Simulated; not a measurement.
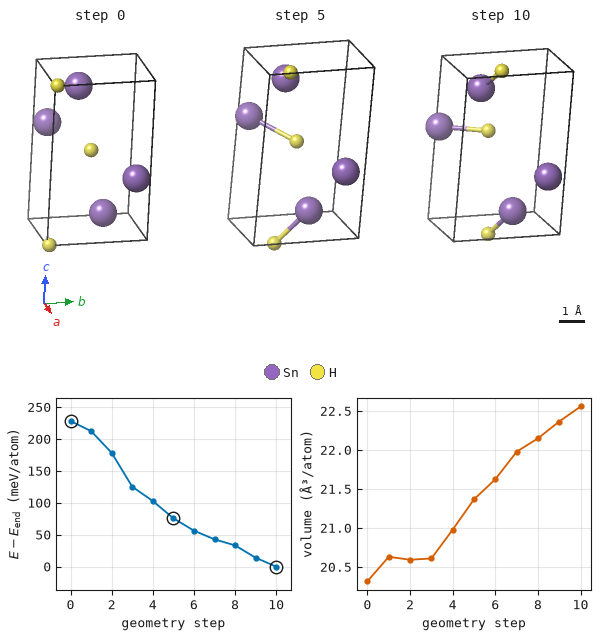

Frames of a relaxation of a crystal of Sn2H (a generated structure, set up in P1) (coarse preliminary run), marked on the history of the run. The picture is a ball-and-stick view of the cell of the calculation, reduced to other axes, seen slightly off an axis. Lengths and directions refer to the drawn axes.

These are results of DFT PBE, scalar-relativistic, plane waves, PAW, not measurements. Settings: plane-wave cutoff 420 eV; k-point mesh 6 × 6 × 6; occupations gaussian; smearing width 0.2 eV; no spin polarisation; cell and atoms relaxed; force threshold 0.025 eV/Å; at most 60 steps.

**What happens along the run?**

The run was cut off at its time limit before the relaxation converged, so the last structure is only a point on the way. An H atom moves most relative to the cell: 1.50 Å roughly along [−2 3 0]. By element the largest moves are H 1.50 Å, Sn 0.67 Å. The volume changes by +11.0 %, with a 4.326 → 4.636 Å (+7.2 %), b 4.430 → 4.804 Å (+8.4 %), c 7.617 → 8.058 Å (+5.8 %), α 74.9° → 70.8°, β 75.4° → 69.0°, γ 61.0° → 54.9°. Some distances before and after: H–Sn 2.603 → 1.891 Å, H–Sn 2.595 → 1.963 Å, H–Sn 2.570 → 1.986 Å, H–Sn 2.675 → 2.097 Å. New near contacts form: H–Sn (2.57 → 1.99 Å), H–Sn (2.59 → 1.96 Å), H–Sn (2.60 → 1.89 Å), H–Sn (2.67 → 2.10 Å). The space group stays P1 (No. 1). The energy falls by 228 meV per atom in 10 geometry steps. Largest force component: 0.26 eV/Å at the start, 0.28 eV/Å at the end. Pressure: 0.68 GPa at the start and 0.07 GPa at the end. The run took 9.7 min on 1 thread of Intel(R) Xeon(R) Processor @ 2.70GHz, on a shared host, peak memory 0.62 GiB. From step 0 to 5: an H atom moves most (0.81 Å), volume +5.2 %, energy −152 meV per atom. From step 5 to 10: an H atom moves most (0.76 Å), volume +5.6 %, energy −75.8 meV per atom.
